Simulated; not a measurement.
Ti$_{12}$H: several calculations on one system

**1. Relaxation**

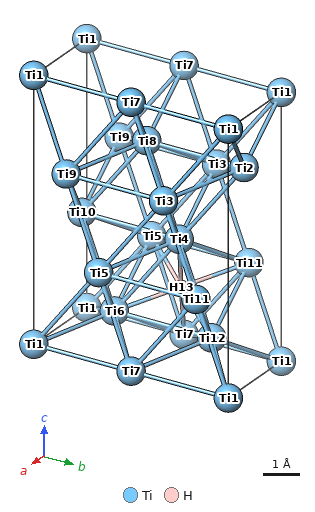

A defect cell of composition Ti$_{12}$H, before the relaxation. Style: ball-and-stick. Shown: the cell of the calculation, reduced to other axes, slightly off an axis. Lengths and directions refer to the drawn axes.

It is an interstitial H in hcp Ti. The run was meant to prepare an end point of a later path (interstitial hop) calculation, from a guessed geometry; whether the relaxed structure still is that end point isn't judged here.

Level of theory: DFT PBE, scalar-relativistic, plane waves, PAW.

Input
```yaml
crystal:
  lattice:
    - [5.9, 0.0, 0.0]
    - [-4.425, 7.664325, 0.0]
    - [0.0, 0.0, 4.6846]
  atoms:
    - { symbol: Ti, position: [0.0, 0.0, 0.0] }
    - { symbol: Ti, position: [0.1666667, 0.2222222, 0.5] }
    - { symbol: Ti, position: [0.0, 0.3333333, 0.0] }
    - { symbol: Ti, position: [0.1666667, 0.5555556, 0.5] }
    - { symbol: Ti, position: [0.0, 0.6666667, 0.0] }
    - { symbol: Ti, position: [0.1666667, 0.8888889, 0.5] }
    - { symbol: Ti, position: [0.5, 0.0, 0.0] }
    - { symbol: Ti, position: [0.6666667, 0.2222222, 0.5] }
    - { symbol: Ti, position: [0.5, 0.3333333, 0.0] }
    - { symbol: Ti, position: [0.6666667, 0.5555556, 0.5] }
    - { symbol: Ti, position: [0.5, 0.6666667, 0.0] }
    - { symbol: Ti, position: [0.6666667, 0.8888889, 0.5] }
    - { symbol: H, position: [0.3324537, 0.7768389, 0.7404604] }
basis:
  ecutwfc: 420.0
kpoints:
  mp_grid: { grid: [4, 3, 5] }
hamiltonian:
  xc: pbe
scf:
  occupations: { method: fermi_dirac, width: 0.15 }
  lower_state_search: "off"
relax:
  f_tol: 0.03
  max_steps: 60
  adjacent_minimum: "off"
output:
  write_density: true
  write_potential: true
  elf: true
  volumetric_format: npy
```

Launched with:
```bash
dft run input.yaml --threads 4 --pin off --max-ram 10240MiB --backend cpu --events-out ev --progress --plain --runs-dir out
```

**What does the optimiser find from here?**

After 2 accepted moves (3 points after the start) the energy has fallen by 40.7 meV per cell of the calculation. The largest force component goes from 0.32 to 0.019 eV/Å. 1 step only repeated the SCF at the same geometry. The atom that moves furthest is Ti5 (0.039 Å along [−1 −3 2]). Largest moves by element: Ti 0.039 Å, H 0.037 Å. The lattice vectors keep their values. Some distances before and after: Ti5–Ti11 2.950 → 3.015 Å, Ti5–Ti11 (another image) 2.950 → 2.885 Å, Ti4–Ti12 2.950 → 3.004 Å, Ti12–H13 2.046 → 2.098 Å. Cost: 32 s on 4 threads of INTEL(R) XEON(R) PLATINUM 8581C CPU @ 2.10GHz (Emerald Rapids), with other jobs on the host, peak memory 1.2 GiB.

The structure at the end:

```
CELL_PARAMETERS angstrom
5.90000 0.00000 0.00000
-4.42500 7.66432 0.00000
0.00000 0.00000 4.68460
ATOMIC_POSITIONS crystal
Ti 0.00119 0.00160 0.99821
Ti 0.16587 0.22165 0.49618
Ti 0.99819 0.33179 0.00013
Ti 0.16408 0.55181 0.49990
Ti 0.99241 0.66392 0.00133
Ti 0.16370 0.89122 0.49785
Ti 0.50295 0.00418 0.99909
Ti 0.66827 0.22368 0.49838
Ti 0.50078 0.33378 0.00230
Ti 0.66521 0.55372 0.50015
Ti 0.50344 0.66401 0.00106
Ti 0.67324 0.89124 0.49756
H 0.33312 0.77756 0.74832
```

Limits of the set-up: the periodic images lie only 4.7 Å apart, so the values are limited by the cell's size.

**2. Relaxation**

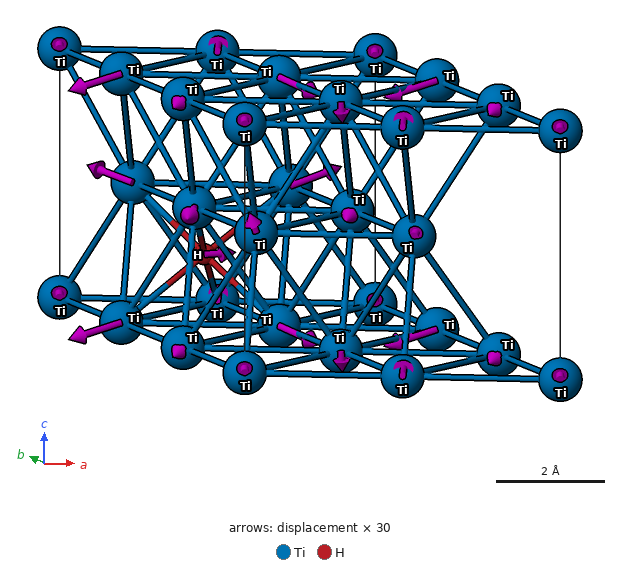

This is a relaxation of a defect cell of composition Ti12H. The starting structure is drawn; purple arrows show the displacements, 30 times their true length.

Style: ball-and-stick. Shown: the cell of the calculation, slightly off an axis.

It is an interstitial H in hcp Ti. The run was meant to prepare an end point of a later path (interstitial hop) calculation, from a guessed geometry; whether the relaxed structure still is that end point isn't judged here.

The calculation used an electronic-structure code, DFT PBE, scalar-relativistic, plane waves, PAW.

The input:
```yaml
crystal:
  lattice:
    - [5.9, 0.0, 0.0]
    - [-4.425, 7.664325, 0.0]
    - [0.0, 0.0, 4.6846]
  atoms:
    - { symbol: Ti, position: [0.0, 0.0, 0.0] }
    - { symbol: Ti, position: [0.16666666, 0.22222222, 0.5] }
    - { symbol: Ti, position: [-1.0e-08, 0.33333333, 0.0] }
    - { symbol: Ti, position: [0.16666666, 0.55555554, 0.5] }
    - { symbol: Ti, position: [-1.0e-08, 0.66666665, 0.0] }
    - { symbol: Ti, position: [0.16666665, 0.88888887, 0.5] }
    - { symbol: Ti, position: [0.5, 0.0, 0.0] }
    - { symbol: Ti, position: [0.66666666, 0.22222222, 0.5] }
    - { symbol: Ti, position: [0.49999999, 0.33333333, 0.0] }
    - { symbol: Ti, position: [0.66666666, 0.55555554, 0.5] }
    - { symbol: Ti, position: [0.49999999, 0.66666665, 0.0] }
    - { symbol: Ti, position: [0.66666665, 0.88888887, 0.5] }
    - { symbol: H, position: [0.32767985, 0.7761029, 0.24997266] }
basis:
  ecutwfc: 420.0
kpoints:
  mp_grid: { grid: [4, 3, 5] }
hamiltonian:
  xc: pbe
scf:
  occupations: { method: fermi_dirac, width: 0.15 }
  lower_state_search: "off"
relax:
  f_tol: 0.03
  max_steps: 60
  adjacent_minimum: "off"
```

Command:
```bash
dft run input.yaml --threads 4 --pin off --max-ram 10240MiB --backend cpu --events-out ev --progress --plain --runs-dir out
```

Describe the change and its energy.

Answer. The largest move is that of Ti5, 0.038 Å along [−3 −1 −1]. Largest moves by element: Ti 0.038 Å, H 0.021 Å. The cell stays as it was. Near-neighbour distances that change, for instance: Ti5–Ti11 2.950 → 2.890 Å, Ti4–Ti12 2.950 → 3.009 Å, Ti5–H13 2.043 → 2.096 Å, Ti6–H13 2.054 → 2.097 Å. The energy falls by 38.5 meV per cell of the calculation in 2 accepted moves (3 points after the start). Largest force component: 0.31 eV/Å at the start, 0.02 eV/Å at the end. 1 step only repeated the SCF at the same geometry. Cost: 27 s on 4 threads of INTEL(R) XEON(R) PLATINUM 8581C CPU @ 2.10GHz (Emerald Rapids), with other jobs on the host, peak memory 1 GiB.

Limits of the set-up: the periodic images lie only 4.7 Å apart, so the values are limited by the cell's size.

**3. Path**

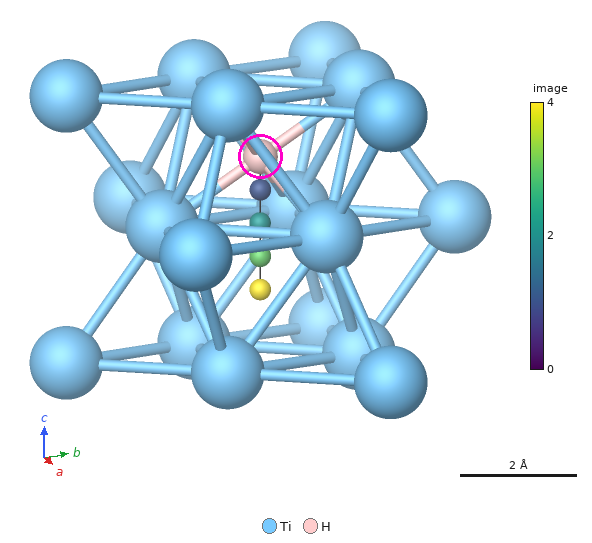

NEB run on Ti with an interstitial H (13 atoms in the cell). Images are numbered from 0 (start) to 4 (end). The start is drawn whole; smaller spheres mark the moving atoms (H) in the later images, joined by lines and coloured by the number of the image. Style: ball-and-stick. Shown: the atoms within 4.2 Å of the middle of the path, slightly off an axis. The moving atom is ringed, with any periodic copies. Bonds to atoms that aren't drawn are left out.

Theory: DFT PBE, scalar-relativistic, plane waves, PAW. Settings: plane-wave cutoff 420 eV; k-point mesh 4 × 3 × 5; Fermi-Dirac smearing 0.15 eV; 3 movable images; climbing image; force threshold 0.05 eV/Å; iteration limit 80; spring constant 2.0 eV/Å²; starting path by straight interpolation.

Question: What moves, how far, and at what cost in energy?

Answer: The H atom travels furthest, 2.33 Å from end to end, along −c, on a straight line. At the highest image its nearest neighbour (Ti) is 1.76 Å away, against 2.09 Å at the start, and the surrounding atoms stand up to 0.04 Å off the mean of their end positions. The two ends have the same energy, and the highest point, image 2, lies 0.66 eV above the start. The band is converged.

Limits of the set-up: the periodic images lie only 4.7 Å apart, so the values are limited by the cell's size.

The run took 5.3 min on 4 threads of INTEL(R) XEON(R) PLATINUM 8581C CPU @ 2.10GHz (Emerald Rapids), with other jobs on the host, peak memory 2.5 GiB.
